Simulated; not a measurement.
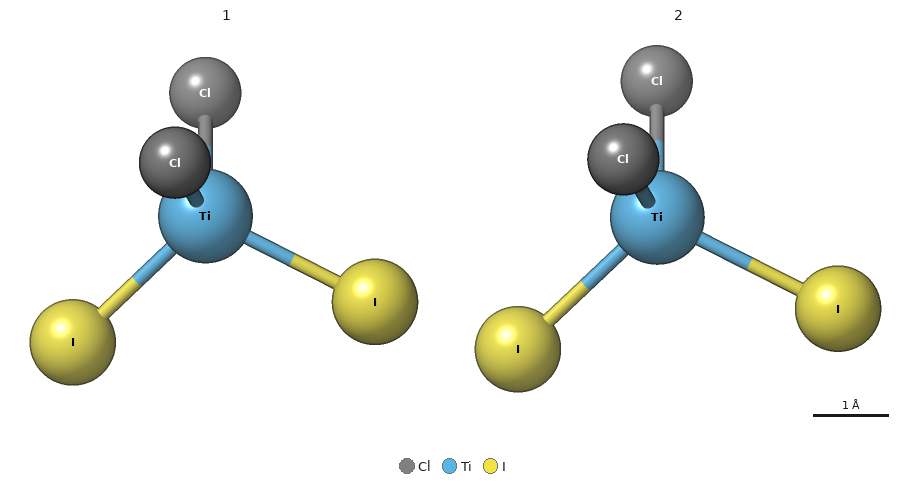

Two geometries of TiI₂Cl₂ (coarse preliminary run), drawn at one scale. One is the start of a relaxation, the other its converged end. The picture is a ball-and-stick view, seen face on.

The calculation used RKS PBE-D4/def2-SVP. Settings: force threshold 0.03 eV/Å; at most 200 steps.

Which of the two is the end point?

Structure 1 is the relaxed one. The start comes from a force field. The largest move after the best rigid fit is that of a Cl atom, 0.18 Å. By element the largest moves are Cl 0.18 Å, I 0.17 Å, Ti 0.03 Å. Among the contacts that change: Cl–Ti 2.342 → 2.170 Å, I–Ti 2.717 → 2.551 Å, Cl–Ti 2.313 → 2.170 Å, I–Ti 2.657 → 2.551 Å. Bond angles that change, for instance: Cl–Ti–Cl 108.2° → 110.4°. The energy falls by 0.543 eV in 3 geometry steps. The largest force component goes from 1.9 to 0.0086 eV/Å.

Cost: the run behind this (5 atoms in its input) took 8 s on 4 threads of Intel Xeon Platinum 8259CL. Launch command: `dft run in.yaml --threads 4 --pin off --events-out ev --progress --plain --max-ram 11315MiB`. The host was shared, and the program was a development build.
